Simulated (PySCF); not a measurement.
**TPSS/def2-TZVPP run of BHF2 (SMILES FBF)**

Aim: the vertical singlet–triplet gap of BHF2 at TPSS/def2-TZVPP, from 2 runs. The job is set up through a Python script.

Program for the calculation: PySCF 2.14.0.

2 further runs of the same task are left out: 2 set aside as unsound or not needed. Runs told in other sessions of the task aren't counted.

## Step 1: Starting point

The species is BHF2 (4 atoms), meant as a singlet with charge 0. SMILES: `FBF`. Geometry: relaxed at PBE0-D4/def2-TZVP.

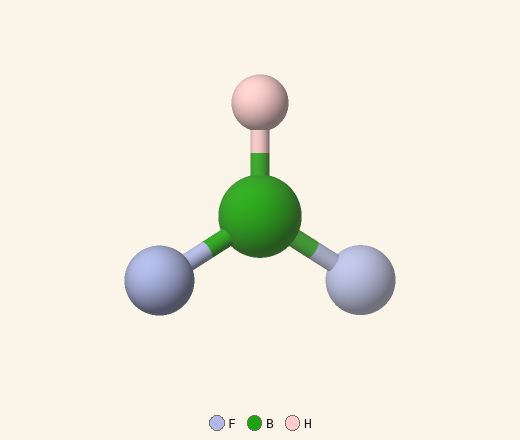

Viewed from a chosen angle; fluorine light blue, boron green, hydrogen pink.

## Step 2: The energy at TPSS/def2-TZVPP

File job.py:

```python
from pyscf import gto, dft

mol = gto.M(
    atom='''
F      2.181311     0.863416    -0.683892
B     -0.003590    -0.058582     0.047621
F     -2.070006     0.999098    -0.829401
H     -0.107714    -1.803933     1.465672
''',
    unit='bohr',
    max_memory=1860,
    verbose=3,
    spin=0,
    basis='def2-tzvpp',
)

mf = dft.RKS(mol, xc='tpss')
mf.conv_tol = 1e-10
mf.grids.level = 5
mf.kernel()
if not mf.converged:
    mf = mf.newton().run(mf.mo_coeff, mf.mo_occ)

e_final = mf.e_tot
print('Final energy', e_final)
```

Command:

```
OMP_NUM_THREADS=1 python job.py
```

Standard output:

```text
converged SCF energy = -225.367132816147
Final energy -225.36713281614664
```

Run time: 24 s. Hardware: 1 thread of Arm Neoverse V2, shared host; peak memory 0.59 GiB.

## Step 3: The triplet, same level

File input.py:

```python
from pyscf import gto, dft

mol = gto.M(
    atom='''
F      1.154300     0.456900    -0.361900
B     -0.001900    -0.031000     0.025200
F     -1.095400     0.528700    -0.438900
H     -0.057000    -0.954600     0.775600
''',
    basis='def2-tzvpp',
    max_memory=1860,
    spin=2,
    verbose=3,
)

mf = dft.UKS(mol)
mf.xc = 'tpss'
mf.conv_tol = 1e-10
mf.grids.level = 5
mf.kernel()
if not mf.converged:
    mf = mf.newton().run(mf.mo_coeff, mf.mo_occ)

e_tot = mf.e_tot
print('E(%s) = %.9f' % ('TPSS', e_tot))
```

Command:

```
OMP_NUM_THREADS=1 python input.py
```

Standard output:

```text
WARN: HOMO -0.0725752994610929 >= LUMO -0.398971447657949

WARN: HOMO -0.0699593188521526 >= LUMO -0.258662237684278

WARN: HOMO -0.078493863991433 >= LUMO -0.329734035367427

WARN: HOMO -0.096481493363374 >= LUMO -0.34517277264386

WARN: HOMO -0.0864544186334761 >= LUMO -0.33649110810936

WARN: HOMO -0.0873026696192554 >= LUMO -0.336690993545623

WARN: HOMO -0.0872818862260587 >= LUMO -0.336669461709228

WARN: HOMO -0.0869622342170864 >= LUMO -0.336481714468295

WARN: HOMO -0.0869790453764345 >= LUMO -0.336498603264122

WARN: HOMO -0.086970313237277 >= LUMO -0.336495957317595

WARN: HOMO -0.086968042881125 >= LUMO -0.336493512251678

WARN: HOMO -0.0869677833660738 >= LUMO -0.3364936760582

WARN: HOMO -0.0869678713022282 >= LUMO -0.336493713970523

converged SCF energy = -225.092463311483  <S^2> = 2.0031924  2S+1 = 3.0021275
E(TPSS) = -225.092463311
```

Run time: 56 s. Hardware: 1 thread of Arm Neoverse V2, shared host; peak memory 0.61 GiB.

## Step 4: What came out

At TPSS/def2-TZVPP:

| quantity | value |
| --- | --- |
| singlet: total energy | -225.36713 Eh |
| singlet: dipole moment | 0.79 D |
| singlet: HOMO energy | -9.33 eV |
| singlet: LUMO energy | -1.13 eV |
| singlet: HOMO–LUMO gap | 8.20 eV |
| triplet: total energy | -225.09246 Eh |
| triplet: dipole moment | 1.32 D |
| triplet: HOMO energy (highest over α and β) | -2.37 eV |
| triplet: ⟨S²⟩ | 2.003 |
| vertical energy of the triplet above the singlet | 7.474 eV |

**Reading.** At this shape the triplet lies 7.47 eV (721 kJ/mol) above the singlet.
